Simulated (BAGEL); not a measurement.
# CH2N2 (methanediimine): HF/STO-3G (density fitting with cc-pvqz-jkfit)

What is the vertical singlet–triplet gap of CH2N2 (methanediimine) at HF/STO-3G (density fitting with cc-pvqz-jkfit)? 

The results are computed with BAGEL 1.2.2.

1 further run of the same task is left out (set aside as unsound or not needed).

## Step 1: Starting point

CH2N2 has 5 atoms, charge 0, and is taken as a singlet. As SMILES, `N=C=N`. The coordinates come from a PBE0-D4/def2-TZVP relaxation.

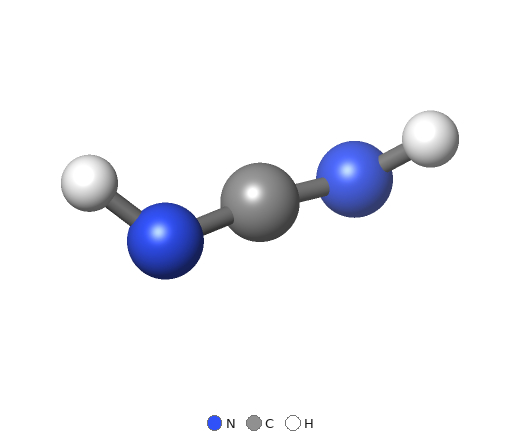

The structure, seen from a chosen angle (nitrogen blue, carbon grey, hydrogen white).

## Step 2: A single-point energy at HF/STO-3G (density fitting with cc-pvqz-jkfit)

Input file input.json:

```json
{ "bagel": [

{
  "title": "molecule",
  "basis": "sto-3g",
  "df_basis": "cc-pvqz-jkfit",
  "angstrom": true,
  "geometry": [
    { "atom": "N", "xyz": [   -1.223010,   -0.197100,   -0.034990 ] },
    { "atom": "C", "xyz": [   -0.008090,   -0.139620,   -0.075660 ] },
    { "atom": "N", "xyz": [    1.197320,   -0.245880,   -0.204970 ] },
    { "atom": "H", "xyz": [   -1.767940,    0.622550,   -0.262140 ] },
    { "atom": "H", "xyz": [    1.801730,   -0.039940,    0.577760 ] }
  ]
},
{
  "title": "hf"
},
{
  "title": "print",
  "file": "orbitals.molden",
  "orbitals": true
}

]}
```

Started as:

```sh
$ BAGEL_NUM_THREADS=1 BAGEL input.json > input.out
```

The program printed:

```text
* using 1 threads per process

  ===============================================================
  ===============================================================

  *** Geometry ***

  { "atom" : "N", "xyz" : [     -2.311154,     -0.372465,     -0.066122 ] },
  { "atom" : "C", "xyz" : [     -0.015288,     -0.263844,     -0.142977 ] },
  { "atom" : "N", "xyz" : [      2.262607,     -0.464646,     -0.387337 ] },
  { "atom" : "H", "xyz" : [     -3.340922,      1.176449,     -0.495373 ] },
  { "atom" : "H", "xyz" : [      3.404776,     -0.075476,      1.091808 ] },

  Number of auxiliary basis functions:      420

  Since a DF basis is specified, we compute 2- and 3-index integrals:
    o Being stored without compression. Storage requirement is 0.001 GB

  Number of basis functions:       17
  Number of electrons      :       22

    * METHOD: MOLECULE                             0.11

  *** RHF ***

  === Nuclear Repulsion ===
    60.3799603032

      * DIIS with orbital gradients will be used.

  === RHF iteration (sto-3g) ===
      0       -145.87895891          0.02841304           0.00
      1       -145.92751288          0.01443093           0.01
      2       -145.94176271          0.00168241           0.00
      3       -145.94249376          0.00068423           0.00
      4       -145.94267780          0.00020320           0.00
      5       -145.94269382          0.00003555           0.00
      6       -145.94269411          0.00000588           0.00
      7       -145.94269412          0.00000192           0.00
      8       -145.94269412          0.00000103           0.00
      9       -145.94269412          0.00000028           0.00
     10       -145.94269412          0.00000011           0.00
     11       -145.94269412          0.00000004           0.00
     12       -145.94269412          0.00000002           0.00
     13       -145.94269412          0.00000000           0.00
    * SCF iteration converged.

    * Permanent dipole moment:
           (   -0.043907,    -0.758706,    -0.410920) a.u.

    * METHOD: HF                                   0.09

    * METHOD: PRINT                                0.00

  ===============================================================
```

Run time: 0.33 s. Hardware: 1 thread of Arm Neoverse V1, shared host.

## Step 3: The triplet at the same level

Input file input.json:

```json
{ "bagel" : [

{
  "title" : "molecule",
  "basis" : "sto-3g",
  "df_basis" : "cc-pvqz-jkfit",
  "angstrom" : "true",
  "geometry" : [
    { "atom" : "N", "xyz" : [   -1.223010,   -0.197100,   -0.034990 ] },
    { "atom" : "C", "xyz" : [   -0.008090,   -0.139620,   -0.075660 ] },
    { "atom" : "N", "xyz" : [    1.197320,   -0.245880,   -0.204970 ] },
    { "atom" : "H", "xyz" : [   -1.767940,    0.622550,   -0.262140 ] },
    { "atom" : "H", "xyz" : [    1.801730,   -0.039940,    0.577760 ] }
  ]
},
{
  "title" : "uhf",
  "nopen" : 2
},
{
  "title" : "print",
  "file" : "orbitals.molden",
  "orbitals" : "true"
}

]}
```

Started as:

```sh
$ BAGEL_NUM_THREADS=1 BAGEL input.json > input.out
```

The program printed:

```text
* using 1 threads per process

  ===============================================================
  ===============================================================

  *** Geometry ***

  { "atom" : "N", "xyz" : [     -2.311154,     -0.372465,     -0.066122 ] },
  { "atom" : "C", "xyz" : [     -0.015288,     -0.263844,     -0.142977 ] },
  { "atom" : "N", "xyz" : [      2.262607,     -0.464646,     -0.387337 ] },
  { "atom" : "H", "xyz" : [     -3.340922,      1.176449,     -0.495373 ] },
  { "atom" : "H", "xyz" : [      3.404776,     -0.075476,      1.091808 ] },

  Number of auxiliary basis functions:      420

  Since a DF basis is specified, we compute 2- and 3-index integrals:
    o Being stored without compression. Storage requirement is 0.001 GB

  Number of basis functions:       17
  Number of electrons      :       22

    * METHOD: MOLECULE                             0.10

  *** Open-shell HF ***

  === Nuclear Repulsion ===
    60.3799603032

      * DIIS with orbital gradients will be used.

  === UHF iteration (sto-3g) ===
      0       -145.70908364          0.03012689           0.01
      1       -145.74733443          0.01381282           0.01
      2       -145.75442424          0.00524632           0.01
      3       -145.75635819          0.00313688           0.01
      4       -145.75721098          0.00059416           0.01
      5       -145.75729356          0.00013196           0.01
      6       -145.75730577          0.00006756           0.01
      7       -145.75730863          0.00003995           0.01
      8       -145.75730922          0.00001955           0.01
      9       -145.75730923          0.00000827           0.01
     10       -145.75730929          0.00000478           0.01
     11       -145.75730930          0.00000312           0.01
     12       -145.75730931          0.00000256           0.01
     13       -145.75730931          0.00000235           0.01
     14       -145.75730931          0.00000216           0.01
     15       -145.75730932          0.00000175           0.01
     16       -145.75730932          0.00000101           0.01
     17       -145.75730932          0.00000071           0.01
     18       -145.75730932          0.00000057           0.01
     19       -145.75730932          0.00000049           0.01
     20       -145.75730932          0.00000046           0.01
     21       -145.75730932          0.00000046           0.01
     22       -145.75730932          0.00000045           0.01
     23       -145.75730932          0.00000045           0.01
     24       -145.75730932          0.00000045           0.01
     25       -145.75730932          0.00000045           0.01
     26       -145.75730932          0.00000044           0.01
     27       -145.75730932          0.00000041           0.01
     28       -145.75730932          0.00000032           0.02
     29       -145.75730932          0.00000029           0.01
     30       -145.75730932          0.00000022           0.01
     31       -145.75730932          0.00000013           0.01
     32       -145.75730932          0.00000007           0.01
     33       -145.75730932          0.00000004           0.01
     34       -145.75730932          0.00000003           0.01
     35       -145.75730932          0.00000002           0.01
     36       -145.75730932          0.00000002           0.01
     37       -145.75730932          0.00000002           0.01
     38       -145.75730932          0.00000001           0.01
     39       -145.75730932          0.00000001           0.01
     40       -145.75730932          0.00000001           0.01
     41       -145.75730932          0.00000001           0.01
    * SCF iteration converged.

    * S^2 (UHF) is 2.0025

    * Permanent dipole moment:
           (   -0.021104,    -0.374354,    -0.202787) a.u.

    * METHOD: UHF                                  0.44

    * METHOD: PRINT                                0.00

  ===============================================================
```

Wall time 0.68 s (1 thread of Arm Neoverse V1, shared host).

## Step 4: What came out

At HF/STO-3G (density fitting with cc-pvqz-jkfit):

| quantity | value |
| --- | --- |
| singlet: total energy | -145.94269 Eh |
| singlet: dipole moment | 2.20 D |
| singlet: HOMO energy | -8.98 eV |
| singlet: LUMO energy | 8.50 eV |
| singlet: HOMO–LUMO gap | 17.48 eV |
| triplet: total energy | -145.75731 Eh |
| triplet: dipole moment | 1.08 D |
| triplet: ⟨S²⟩ | 2.002 |
| vertical energy of the triplet above the singlet | 5.045 eV |

At this shape the triplet lies 5.04 eV (116 kcal/mol) above the singlet. In a minimal basis such a difference can be off by several eV, whatever the method.
